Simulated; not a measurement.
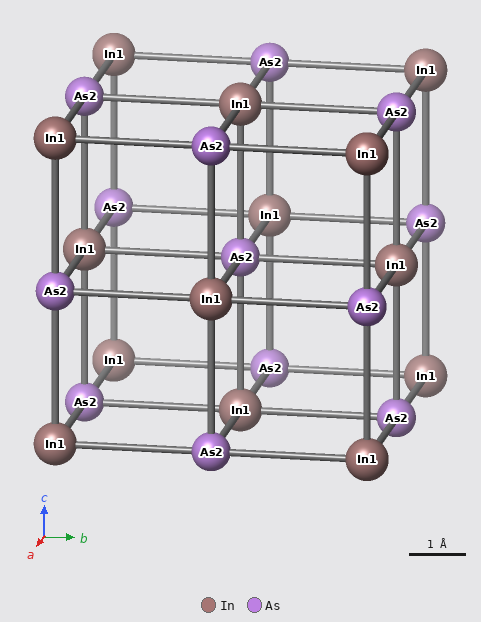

*The structure (ball-and-stick view of the cell 4 times as large as that of the calculation, set on its symmetry axes, seen slightly off an axis; atoms are numbered from 1 in the order of the input).*

Near neighbours in the crystal (not all of them lie inside the picture): In has 6 As at 2.84 Å; As has 6 In at 2.84 Å.

# Single-point calculation, with input and output: InAs

The run: single-point calculation of InAs (2 atoms in the cell). Method and program: DFT, pw91, plane waves, PAW.

The structure was built on a prototype by a generator. The geometry comes from this level: r2SCAN.

**Input file**
```yaml
crystal:
  lattice:
    - [0.0, 2.8414336054, 2.8414336054]
    - [2.8414336054, 0.0, 2.8414336054]
    - [2.8414336054, 2.8414336054, 0.0]
  atoms:
    - { symbol: In, position: [0.0, 0.0, 0.0] }
    - { symbol: As, position: [0.5, 0.5, 0.5] }
kpoints:
  mp_grid: { grid: [6, 6, 6] }
hamiltonian:
  xc: pw91
scf:
  occupations: { method: fermi_dirac, width: 0.02 }
  n_extra_bands: 4
output:
  forces: true
  stress: true
  eigenvalues: true
```

Hardware: 4 CPU threads, shared host.

Launched with:
```bash
dft run input.yaml --threads 4 --pin off --max-ram 3686MiB --backend cpu --events-out ev --progress --plain --runs-dir out
```

**The program's output**
```
Error: YAML parse error: error: line 12 column 7: hamiltonian.xc: unknown variant `pw91`, expected one of `lda`, `lda-pw`, `pw92`, `pbe`, `pbesol`, `rpbe`, `revpbe`, `blyp`, `pbe0`, `revpbe0`, `b3lyp`, `b3lyp5`, `hse06`, `wpbeh`, `hiss`, `lc_wpbe`, `cam_b3lyp`, `hf`, `r2scan`, `r2scanh`, `r2scan0`, `r2scan50`
  --> <input>:12:7
   |
10 |   mp_grid: { grid: [6, 6, 6] }
11 | hamiltonian:
12 |   xc: pw91
   |       ^ hamiltonian.xc: unknown variant `pw91`, expected one of `lda`, `lda-pw`, `pw92`, `pbe`, `pbesol`, `rpbe`, `revpbe`, `blyp`, `pbe0`, `revpbe0`, `b3lyp`, `b3lyp5`, `hse06`, `wpbeh`, `hiss`, `lc_wpbe`, `cam_b3lyp`, `hf`, `r2scan`, `r2scanh`, `r2scan0`, `r2scan50`
13 | scf:
14 |   occupations: { method: fermi_dirac, width: 0.02 }
   |
```

**Outcome**

| quantity | value |
| --- | --- |
| outcome | refused by the program |
| space group (tolerance 0.01 Å) | Fm-3m (225) |

**What went wrong**

Some settings of this run were drawn to be unusual or wrong. The program refused the input: “YAML parse error: error: line 12 column 7: hamiltonian.xc: unknown variant `pw91`, expected one of `lda`, `lda-pw`, `pw92`, `pbe`, `pbesol`, `rpbe`, `revpbe`, `blyp`, `pbe0`, `revpbe0`, `b3lyp`, `b3lyp5`, `hse06`, `wpbeh`, `hiss`, `lc_wpbe`, `cam_b3lyp`, `hf`, `r2scan`, `r2scanh`, `r2scan0`, `r2scan50` --> …”

Time and hardware: the run behind this (2 atoms in its input) lasted 0.01 s of wall time on 4 threads (processor not recorded). The program was a development build.
